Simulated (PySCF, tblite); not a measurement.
# CH4O3S: deprotonation, NMR shifts, electronic excitations, part 2 of 4

tblite 0.8.0 and PySCF 2.14.0. Atoms count from 0.

### Step 8. Infrared spectrum with GFN2-xTB

Job settings and geometry (Å):

```
{"job": {"kind": "ir", "xc": "GFN2-xTB", "basis": "xTB"}, "charge": -1, "multiplicity": 1}
C     -1.107195    -0.309811     0.016964
S      0.555329     0.482067    -0.083008
O      0.805958     0.982959     1.268565
O      0.400290     1.535265    -1.086595
O      1.452610    -0.599284    -0.490642
H     -1.057854    -1.080662     0.773874
H     -1.820309     0.457705     0.285103
H     -1.330324    -0.728547    -0.954881
```

The program printed:

```text
mode    cm-1     km/mol
  1     120.9      0.00
  2     280.1      0.03
  3     280.5      0.03
  4     474.2     51.83
  5     474.4     51.87
  6     491.3     95.31
  7     667.4    262.33
  8     797.2     19.88
  9     797.6     19.92
 10     982.2    214.34
 11    1155.1    603.65
 12    1155.2    603.77
 13    1216.9     26.68
 14    1458.8      0.25
 15    1459.2      0.25
 16    3056.6      8.21
 17    3079.5     46.03
 18    3079.8     46.03
ZPE 125.767  H(298)-E 142.762  G(298)-E 52.808 kJ/mol  S 301.71 J/(mol K)
```

The strongest bands and the atoms that carry them (share of the mass-weighted mode):

| cm⁻¹ | km/mol | atoms |
| --- | --- | --- |
| 474 | 51.8 | O3 40 %, O4 30 %, S1 15 %, O2 12 % |
| 474 | 51.9 | O2 43 %, O4 25 %, S1 14 %, O3 14 % |
| 491 | 95.3 | C0 32 %, O2 16 %, O3 16 %, O4 16 % |
| 667 | 262.3 | S1 41 %, C0 31 % |
| 982 | 214.3 | O4 29 %, O3 29 %, O2 29 %, S1 13 % |
| 1155 | 603.6 | S1 45 %, O4 31 %, O2 22 % |
| 1155 | 603.8 | S1 45 %, O3 35 %, O2 14 % |
| 3080 | 46.0 | H7 60 %, H6 20 %, H5 11 % |

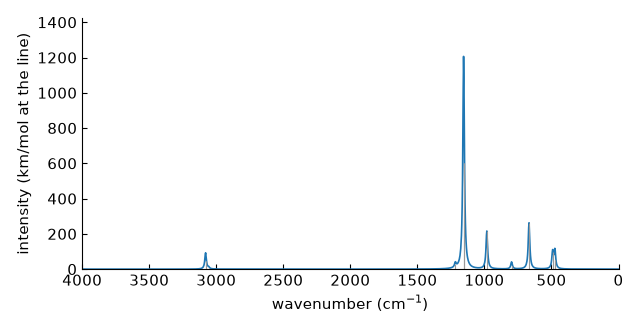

The infrared spectrum from these modes, unscaled. Lines are broadened to a width of 14 cm⁻¹ (Lorentzian).

### Step 9. Relaxing the molecule at PBE0-D3(BJ)/ma-def2-SVP

This step treats CH3O3S−, `CS(=O)(=O)[O-]`.

The job, as its differences from that of step 8:

```diff
@@ -1,2 +1,2 @@
-{"job": {"kind": "ir", "xc": "GFN2-xTB", "basis": "xTB"}, "charge": -1, "multiplicity": 1}
+{"job": {"xc": "PBE0", "basis": "ma-def2-SVP", "d3": "d3bj", "grid": 1, "kind": "geom"}, "charge": -1, "multiplicity": 1}
 C     -1.107195    -0.309811     0.016964
```

The program printed:

```text
step   0  E = -663.06885487  max force = 0.025736
step   1  E = -663.07156316  max force = 0.003421
step   2  E = -663.07161769  max force = 0.000287
step   3  E = -663.07162002  max force = 0.000170
optimisation converged
```

It took 10 s on 1 thread of Arm Neoverse V2, shared host.

Relaxation path:

| step | energy from step 0 (eV) | largest force component (eV/Å) |
| --- | --- | --- |
| 0 | 0.0000 | 1.3234 |
| 1 | -0.0737 | 0.1759 |
| 2 | -0.0752 | 0.0148 |
| 3 | -0.0752 | 0.0087 |

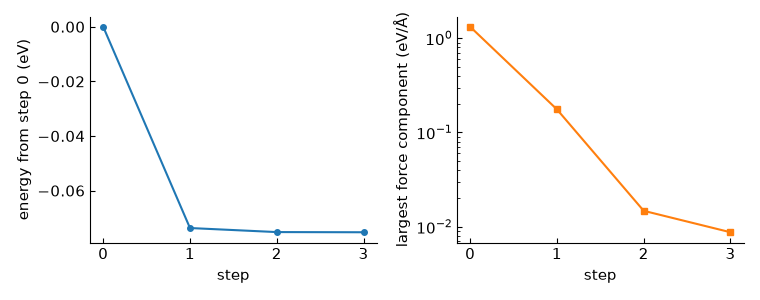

Energy and force, step by step.

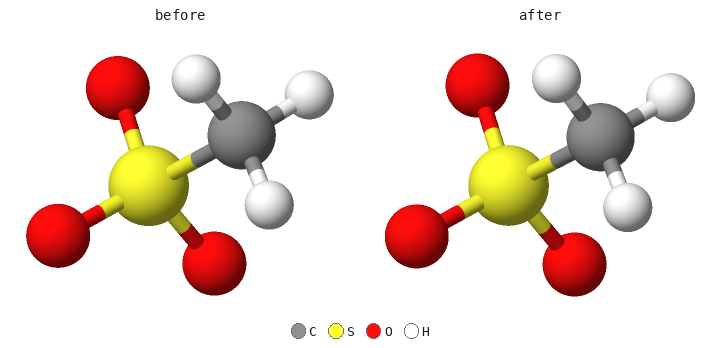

The geometry before (left) and after (right).

Close pairs (by a distance rule), those that changed most:

| bond | before (Å) | after (Å) | change (Å) |
| --- | --- | --- | --- |
| C0–S1 | 1.844 | 1.808 | -0.036 |
| S1–O2 | 1.463 | 1.487 | +0.024 |
| S1–O3 | 1.463 | 1.487 | +0.024 |
| S1–O4 | 1.463 | 1.487 | +0.024 |
| C0–H5 | 1.081 | 1.098 | +0.017 |
| C0–H6 | 1.081 | 1.098 | +0.017 |
| C0–H7 | 1.081 | 1.098 | +0.017 |

The end geometry stands in the next job.

| at the end point | value |
| --- | --- |
| point group (found at 0.08 Å tolerance) | C3v |
| rotational constants (GHz, main isotopes) | 4.920, 4.589, 4.585 |

### Step 10. Harmonic vibrations (CH₃O₃S−, CS(=O)(=O)[O-]): PBE0-D3(BJ)/ma-def2-SVP

Job settings and geometry (Å):

```
{"job": {"xc": "PBE0", "basis": "ma-def2-SVP", "d3": "d3bj", "grid": 2, "kind": "hessian"}, "charge": -1, "multiplicity": 1}
C     -1.084065    -0.306605     0.009387
S      0.540289     0.482692    -0.077327
O      0.780627     0.991545     1.299094
O      0.381187     1.551764    -1.098364
O      1.463056    -0.608586    -0.487094
H     -1.041891    -1.108771     0.758498
H     -1.823936     0.451165     0.300485
H     -1.325521    -0.718206    -0.979889
```

The program printed:

```text
coarse grid: 7832 points
cycle   1  E = -662.6922681800  dE =  1.179e+00  |g| = 1.219e+00  |ddm| = 3.288e+00
cycle   2  E = -662.1588867517  dE =  5.334e-01  |g| = 2.074e+00  |ddm| = 3.600e+00
cycle   3  E = -662.9783263628  dE = -8.194e-01  |g| = 1.352e-01  |ddm| = 2.518e+00
cycle   4  E = -662.9822592349  dE = -3.933e-03  |g| = 5.532e-02  |ddm| = 2.014e-01
cycle   5  E = -662.9830487300  dE = -7.895e-04  |g| = 5.932e-03  |ddm| = 5.602e-02
cycle   6  E = -662.9830569521  dE = -8.222e-06  |g| = 1.870e-03  |ddm| = 9.708e-03
final grid: 72696 points
cycle   7  E = -663.0716774265  dE = -8.550e-06  |g| = 1.081e-02  |ddm| = 3.620e-02
cycle   8  E = -663.0716527789  dE =  2.465e-05  |g| = 1.534e-02  |ddm| = 2.663e-02
cycle   9  E = -663.0717026033  dE = -4.982e-05  |g| = 1.851e-03  |ddm| = 1.610e-02
cycle  10  E = -663.0717032941  dE = -6.908e-07  |g| = 1.410e-04  |ddm| = 2.105e-03
cycle  11  E = -663.0717032967  dE = -2.668e-09  |g| = 1.028e-04  |ddm| = 2.637e-04
cycle  12  E = -663.0717032988  dE = -2.012e-09  |g| = 3.122e-05  |ddm| = 1.171e-04
cycle  13  E = -663.0717032989  dE = -1.789e-10  |g| = 9.376e-06  |ddm| = 3.726e-05
cycle  14  E = -663.0717032990  dE = -2.319e-11  |g| = 7.137e-07  |ddm| = 1.097e-05
converged SCF energy = -663.0717032990

mode    cm-1
  1     227.9
  2     314.3
  3     314.7
  4     497.3
  5     497.7
  6     532.8
  7     740.0
  8     937.2
  9     937.4
 10    1020.5
 11    1209.8
 12    1210.2
 13    1287.6
 14    1430.3
 15    1430.4
 16    3067.1
 17    3193.6
 18    3193.8
ZPE 131.843  H(298)-E 147.688  G(298)-E 60.145 kJ/mol  S 293.62 J/(mol K)
```

It took 87 s on 1 thread of Arm Neoverse V2, shared host; peak memory 1.6 GiB.

Zero-point energy 131.84 kJ/mol (xTB gave 125.77).

### Step 11. Single point (CH3O3S−, CS(=O)(=O)[O-]): wB97X-D3(BJ)/ma-def2-TZVP

Geometry: PBE0-D3(BJ)/ma-def2-SVP.

The job, as its differences from that of step 10:

```diff
@@ -1,2 +1,2 @@
-{"job": {"xc": "PBE0", "basis": "ma-def2-SVP", "d3": "d3bj", "grid": 2, "kind": "hessian"}, "charge": -1, "multiplicity": 1}
+{"job": {"kind": "sp", "xc": "wB97X", "basis": "ma-def2-TZVP", "d3": "d3bj", "grid": 2}, "charge": -1, "multiplicity": 1}
 C     -1.084065    -0.306605     0.009387
```

The program printed:

```text
coarse grid: 7832 points
cycle   1  E = -663.7212431591  dE =  1.213e+00  |g| = 1.310e+00  |ddm| = 2.371e+00
cycle   2  E = -663.5831420456  dE =  1.381e-01  |g| = 1.679e+00  |ddm| = 1.669e+00
cycle   3  E = -664.0367423617  dE = -4.536e-01  |g| = 6.856e-02  |ddm| = 8.999e-01
cycle   4  E = -664.0376570379  dE = -9.147e-04  |g| = 2.706e-02  |ddm| = 8.061e-02
cycle   5  E = -664.0378401847  dE = -1.831e-04  |g| = 4.676e-03  |ddm| = 3.652e-02
cycle   6  E = -664.0378470449  dE = -6.860e-06  |g| = 1.066e-03  |ddm| = 7.939e-03
final grid: 72696 points
cycle   7  E = -664.0475311071  dE = -2.898e-05  |g| = 5.810e-03  |ddm| = 3.296e-02
cycle   8  E = -664.0475313659  dE = -2.588e-07  |g| = 5.643e-03  |ddm| = 6.218e-03
cycle   9  E = -664.0475365271  dE = -5.161e-06  |g| = 7.301e-04  |ddm| = 3.101e-03
cycle  10  E = -664.0475366135  dE = -8.644e-08  |g| = 1.639e-04  |ddm| = 5.771e-04
cycle  11  E = -664.0475366202  dE = -6.698e-09  |g| = 3.158e-05  |ddm| = 2.195e-04
converged SCF energy = -664.0475366202
```

Wall time 8 s (1 thread of Arm Neoverse V2, shared host); peak memory 0.67 GiB.

### Step 12. Single point (CH4O3S): wB97X-D3(BJ)/ma-def2-TZVP in diethylether

Geometry: PBE0-D3(BJ)/ma-def2-SVP.

Job settings and geometry (Å):

```
{"job": {"kind": "sp", "xc": "wB97X", "basis": "ma-def2-TZVP", "d3": "d3bj", "grid": 2, "solvent": "diethylether"}, "charge": 0, "multiplicity": 1}
C     -1.092669    -0.303250     0.022654
S      0.450175     0.563124    -0.040392
O      0.857024     0.959852     1.300844
O      0.406250     1.526585    -1.120028
O      1.437670    -0.656147    -0.488983
H     -1.028872    -1.087428     0.786214
H     -1.854589     0.441097     0.288578
H     -1.294597    -0.722966    -0.970376
H      2.147088    -0.708539     0.170584
```

The program printed:

```text
final grid: 78072 points
cycle   1  E = -664.5801760217  dE = -9.779e-04  |g| = 2.808e-02  |ddm| = 2.769e-01
cycle   2  E = -664.5801934648  dE = -1.744e-05  |g| = 3.191e-02  |ddm| = 5.474e-02
cycle   3  E = -664.5803581180  dE = -1.647e-04  |g| = 3.268e-03  |ddm| = 1.752e-02
cycle   4  E = -664.5803629315  dE = -4.813e-06  |g| = 1.344e-03  |ddm| = 1.045e-02
cycle   5  E = -664.5803634580  dE = -5.265e-07  |g| = 5.997e-04  |ddm| = 2.368e-03
cycle   6  E = -664.5803635310  dE = -7.297e-08  |g| = 1.123e-04  |ddm| = 5.752e-04
cycle   7  E = -664.5803635350  dE = -4.010e-09  |g| = 4.910e-05  |ddm| = 2.941e-04
converged SCF energy = -664.5803635350
```

Run time: 6.3 s. Hardware: 1 thread of Arm Neoverse V2, shared host; peak memory 0.76 GiB.

### Step 13. Single point (CH₃O₃S−, CS(=O)(=O)[O-]): wB97X-D3(BJ)/ma-def2-TZVP in diethylether

Geometry: PBE0-D3(BJ)/ma-def2-SVP.

Job settings and geometry (Å):

```
{"job": {"kind": "sp", "xc": "wB97X", "basis": "ma-def2-TZVP", "d3": "d3bj", "grid": 2, "solvent": "diethylether"}, "charge": -1, "multiplicity": 1}
C     -1.084065    -0.306605     0.009387
S      0.540289     0.482692    -0.077327
O      0.780627     0.991545     1.299094
O      0.381187     1.551764    -1.098364
O      1.463056    -0.608586    -0.487094
H     -1.041891    -1.108771     0.758498
H     -1.823936     0.451165     0.300485
H     -1.325521    -0.718206    -0.979889
```

The program printed:

```text
final grid: 72696 points
cycle   1  E = -664.1254254596  dE = -1.700e-03  |g| = 2.327e-02  |ddm| = 2.129e-01
cycle   2  E = -664.1255716977  dE = -1.462e-04  |g| = 1.876e-02  |ddm| = 5.855e-02
cycle   3  E = -664.1256335516  dE = -6.185e-05  |g| = 4.876e-03  |ddm| = 1.398e-02
cycle   4  E = -664.1256433092  dE = -9.758e-06  |g| = 2.055e-03  |ddm| = 1.177e-02
cycle   5  E = -664.1256447400  dE = -1.431e-06  |g| = 3.172e-04  |ddm| = 4.046e-03
cycle   6  E = -664.1256447948  dE = -5.479e-08  |g| = 9.230e-05  |ddm| = 8.607e-04
cycle   7  E = -664.1256447990  dE = -4.231e-09  |g| = 3.191e-05  |ddm| = 3.354e-04
converged SCF energy = -664.1256447990
```

Run time: 5.7 s. Hardware: 1 thread of Arm Neoverse V2, shared host; peak memory 0.75 GiB.

### Step 14. Single point (CH4O3S): wB97X-D3(BJ)/ma-def2-TZVP in toluene

Geometry: PBE0-D3(BJ)/ma-def2-SVP.

Job settings and geometry (Å):

```
{"job": {"kind": "sp", "xc": "wB97X", "basis": "ma-def2-TZVP", "d3": "d3bj", "grid": 2, "solvent": "toluene"}, "charge": 0, "multiplicity": 1}
C     -1.092669    -0.303250     0.022654
S      0.450175     0.563124    -0.040392
O      0.857024     0.959852     1.300844
O      0.406250     1.526585    -1.120028
O      1.437670    -0.656147    -0.488983
H     -1.028872    -1.087428     0.786214
H     -1.854589     0.441097     0.288578
H     -1.294597    -0.722966    -0.970376
H      2.147088    -0.708539     0.170584
```

The program printed:

```text
final grid: 78072 points
cycle   1  E = -664.5764615451  dE = -4.853e-04  |g| = 2.039e-02  |ddm| = 1.952e-01
cycle   2  E = -664.5764612474  dE =  2.977e-07  |g| = 2.378e-02  |ddm| = 3.455e-02
cycle   3  E = -664.5765523412  dE = -9.109e-05  |g| = 2.161e-03  |ddm| = 1.284e-02
cycle   4  E = -664.5765542470  dE = -1.906e-06  |g| = 9.340e-04  |ddm| = 6.079e-03
cycle   5  E = -664.5765544992  dE = -2.522e-07  |g| = 4.166e-04  |ddm| = 1.601e-03
cycle   6  E = -664.5765545347  dE = -3.545e-08  |g| = 8.601e-05  |ddm| = 4.315e-04
cycle   7  E = -664.5765545368  dE = -2.101e-09  |g| = 3.521e-05  |ddm| = 1.972e-04
converged SCF energy = -664.5765545368
```

It took 6.5 s on 1 thread of Arm Neoverse V2, shared host; peak memory 0.77 GiB.

### Step 15. Single point (CH3O3S−, CS(=O)(=O)[O-]): wB97X-D3(BJ)/ma-def2-TZVP in toluene

Geometry: PBE0-D3(BJ)/ma-def2-SVP.

Job settings and geometry (Å):

```
{"job": {"kind": "sp", "xc": "wB97X", "basis": "ma-def2-TZVP", "d3": "d3bj", "grid": 2, "solvent": "toluene"}, "charge": -1, "multiplicity": 1}
C     -1.084065    -0.306605     0.009387
S      0.540289     0.482692    -0.077327
O      0.780627     0.991545     1.299094
O      0.381187     1.551764    -1.098364
O      1.463056    -0.608586    -0.487094
H     -1.041891    -1.108771     0.758498
H     -1.823936     0.451165     0.300485
H     -1.325521    -0.718206    -0.979889
```

The program printed:

```text
final grid: 72696 points
cycle   1  E = -664.1057136513  dE = -8.761e-04  |g| = 1.698e-02  |ddm| = 1.577e-01
cycle   2  E = -664.1057794656  dE = -6.581e-05  |g| = 1.406e-02  |ddm| = 4.266e-02
cycle   3  E = -664.1058129560  dE = -3.349e-05  |g| = 3.301e-03  |ddm| = 1.012e-02
cycle   4  E = -664.1058169544  dE = -3.998e-06  |g| = 1.422e-03  |ddm| = 7.760e-03
cycle   5  E = -664.1058176469  dE = -6.925e-07  |g| = 2.283e-04  |ddm| = 3.032e-03
cycle   6  E = -664.1058176750  dE = -2.805e-08  |g| = 6.533e-05  |ddm| = 6.450e-04
cycle   7  E = -664.1058176771  dE = -2.138e-09  |g| = 2.368e-05  |ddm| = 2.368e-04
converged SCF energy = -664.1058176771
```

Wall time 5.6 s (1 thread of Arm Neoverse V2, shared host); peak memory 0.75 GiB.

### Step 16. Geometry optimisation with GFN2-xTB

This step treats CH₃O₃S−, `C=[S@@](=O)([O-])O`.

Job settings and geometry (Å):

```
{"job": {"kind": "relax", "xc": "GFN2-xTB", "basis": "xTB"}, "charge": -1, "multiplicity": 1}
C     -1.076400    -0.309400     0.017400
S      0.439400     0.571800    -0.063400
O      0.874500     0.952200     1.304000
O      0.403800     1.541200    -1.140600
O      1.434400    -0.660000    -0.477600
H     -1.865600     0.439400     0.279800
H     -1.294200    -0.717100    -0.981400
H      2.158500    -0.699500     0.175600
```

The program printed:

```text
step      E/eV     max force
  0    -524.18281    4.025
  1    -524.40897    1.368
  2    -524.49923    0.923
  3    -524.54063    0.690
  4    -524.55756    0.509
  5    -524.56516    0.272
  6    -524.56759    0.202
  7    -524.57070    0.176
  8    -524.57389    0.183
  9    -524.57614    0.153
 10    -524.57779    0.139
 11    -524.57965    0.126
 12    -524.58145    0.135
 13    -524.58266    0.099
 14    -524.58354    0.109
 15    -524.58462    0.114
 16    -524.58615    0.127
 17    -524.58796    0.132
 18    -524.58975    0.135
 19    -524.59159    0.176
 20    -524.59417    0.188
 21    -524.59922    0.257
 22    -524.60782    0.556
 23    -524.61669    0.383
 24    -524.59308    1.614
 25    -524.63047    0.187
 26    -524.63394    0.130
 27    -524.63508    0.576
 28    -524.64024    0.139
 29    -524.64201    0.121
 30    -524.64612    0.248
 31    -524.64760    0.116
 32    -524.64921    0.096
 33    -524.65171    0.124
 34    -524.65458    0.125
 35    -524.65604    0.121
 36    -524.65687    0.121
 37    -524.65737    0.074
 38    -524.65773    0.087
 39    -524.65835    0.090
 40    -524.65869    0.077
 41    -524.65893    0.038
 42    -524.65909    0.035
 43    -524.65924    0.039
 44    -524.65937    0.037
 45    -524.65950    0.062
 46    -524.65965    0.044
 47    -524.65989    0.041
 48    -524.66008    0.044
 49    -524.66025    0.043
 50    -524.66047    0.047
 51    -524.66069    0.053
 52    -524.66092    0.072
 53    -524.66119    0.092
 54    -524.66166    0.091
 55    -524.66249    0.118
 56    -524.66387    0.146
 57    -524.66460    0.178
 58    -524.66560    0.093
 59    -524.66607    0.060
 60    -524.66638    0.051
 61    -524.66654    0.077
 62    -524.66670    0.011
 63    -524.66672    0.012
 64    -524.66672    0.009
```

Along the way: (not every step is listed)

| step | energy from step 0 (eV) | largest force (eV/Å) |
| --- | --- | --- |
| 0 | 0.0000 | 4.0252 |
| 1 | -0.2262 | 1.3678 |
| 2 | -0.3164 | 0.9233 |
| 3 | -0.3578 | 0.6902 |
| 4 | -0.3747 | 0.5092 |
| 5 | -0.3823 | 0.2716 |
| 6 | -0.3848 | 0.2016 |
| 7 | -0.3879 | 0.1761 |
| 8 | -0.3911 | 0.1830 |
| 13 | -0.3999 | 0.0991 |
| 18 | -0.4069 | 0.1351 |
| 23 | -0.4339 | 0.3835 |
| 28 | -0.4574 | 0.1386 |
| 33 | -0.4689 | 0.1242 |
| 38 | -0.4749 | 0.0867 |
| 43 | -0.4764 | 0.0390 |
| 48 | -0.4773 | 0.0443 |
| 53 | -0.4784 | 0.0922 |
| 58 | -0.4828 | 0.0932 |
| 59 | -0.4833 | 0.0599 |
| 60 | -0.4836 | 0.0513 |
| 61 | -0.4837 | 0.0775 |
| 62 | -0.4839 | 0.0110 |
| 63 | -0.4839 | 0.0116 |
| 64 | -0.4839 | 0.0094 |

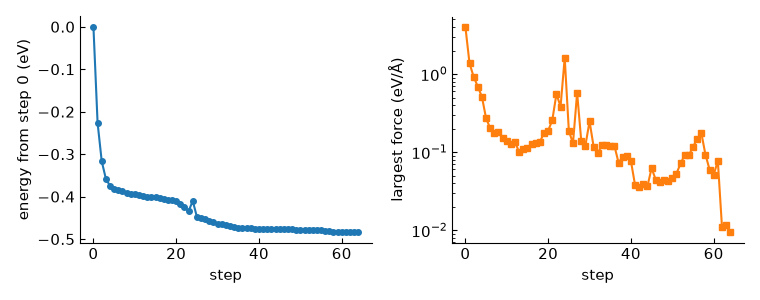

Energy and largest force along the relaxation.

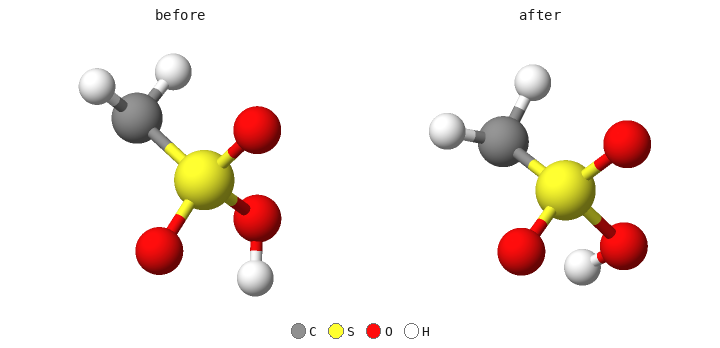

Before and after, at one scale.

Distances of close pairs at the start and the end, largest changes first:

| bond | before (Å) | after (Å) | change (Å) |
| --- | --- | --- | --- |
| S1–O4 | 1.637 | 1.692 | +0.055 |
| C0–S1 | 1.755 | 1.716 | -0.039 |
| C0–H5 | 1.119 | 1.091 | -0.028 |
| S1–O2 | 1.485 | 1.461 | -0.024 |
| O4–H7 | 0.976 | 0.956 | -0.020 |
| S1–O3 | 1.450 | 1.459 | +0.010 |
| C0–H6 | 1.101 | 1.092 | -0.009 |

The end geometry stands in the next job.

### Step 17. Vibrational analysis with GFN2-xTB

Job settings and geometry (Å):

```
{"job": {"kind": "ir", "xc": "GFN2-xTB", "basis": "xTB"}, "charge": -1, "multiplicity": 1}
C     -0.888746    -0.445992    -0.015393
S      0.417509     0.659341    -0.147595
O      0.749138     1.270127     1.137264
O      0.517620     1.544611    -1.303476
O      1.691118    -0.419864    -0.423022
H     -1.587557     0.069364     0.644902
H     -1.320414    -0.477298    -1.017944
H      1.495798    -1.081709     0.239017
```

The program printed:

```text
mode    cm-1     km/mol
  1     125.2     79.38
  2     159.8     16.61
  3     296.8      6.71
  4     341.0     33.02
  5     379.9     32.17
  6     435.4     54.56
  7     490.5    102.63
  8     632.9    332.55
  9     747.9    104.36
 10     880.1    167.15
 11     888.2    205.94
 12     987.4      4.39
 13    1082.7    467.32
 14    1167.5    609.34
 15    1447.8      6.17
 16    2914.7    133.19
 17    2938.7    208.51
 18    3644.9      7.29
ZPE 117.002  H(298)-E 135.817  G(298)-E 39.797 kJ/mol  S 322.05 J/(mol K)
```

The strongest bands and the atoms that carry them (share of the mass-weighted mode):

| cm⁻¹ | km/mol | atoms |
| --- | --- | --- |
| 633 | 332.6 | O4 47 %, S1 37 % |
| 748 | 104.4 | C0 57 %, S1 17 % |
| 880 | 167.2 | H7 66 %, O4 13 % |
| 888 | 205.9 | H5 37 %, H6 26 %, C0 11 % |
| 1083 | 467.3 | S1 33 %, O2 32 %, O3 30 % |
| 1168 | 609.3 | S1 46 %, O3 27 %, O2 25 % |
| 2915 | 133.2 | H6 60 %, H5 36 % |
| 2939 | 208.5 | H5 58 %, H6 33 % |

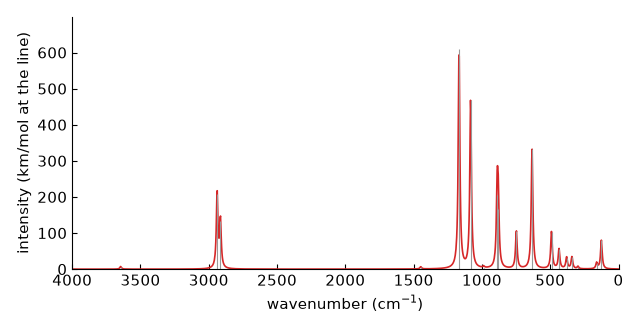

The infrared spectrum from these modes, unscaled. Lines are broadened to a width of 14 cm⁻¹ (Lorentzian).

(Part 2 of 4 ends here.)
